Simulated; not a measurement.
# S on Au(110): the work function

The potential energy of an electron, averaged over planes parallel to the surface, for a clean slab of Au(110) and one with S on its upper face (PBE-D3(BJ)). Zero is each slab's Fermi level.

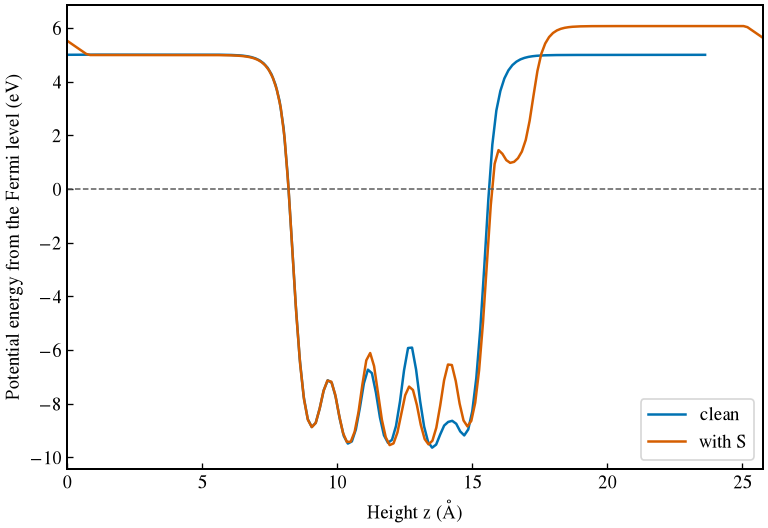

There is one S atom to 23.5 Å² of surface. S raises the work function of the covered face from 4.99 to 6.07 eV; the bare lower face of the same slab stays at 4.99 eV. A rise means that the layer carries a dipole with its negative end outwards, of 0.14 e Å for each adsorbate. The slopes at the cell's edges are the counter-step of the dipole correction.

Values given without a source come from calculations.

Wall times of the underlying runs (PBE-D3(BJ), cutoff 420 eV), all on 4 threads of Arm Neoverse V2, shared host:

| run | formula | atoms | k-mesh | wall time |
| --- | --- | --- | --- | --- |
| relaxation of atoms | Au | 5 | 7×10×1 | 27 s |
| relaxation of atoms and DOS | Au10S | 22 | 4×5×1 | 8.1 min |
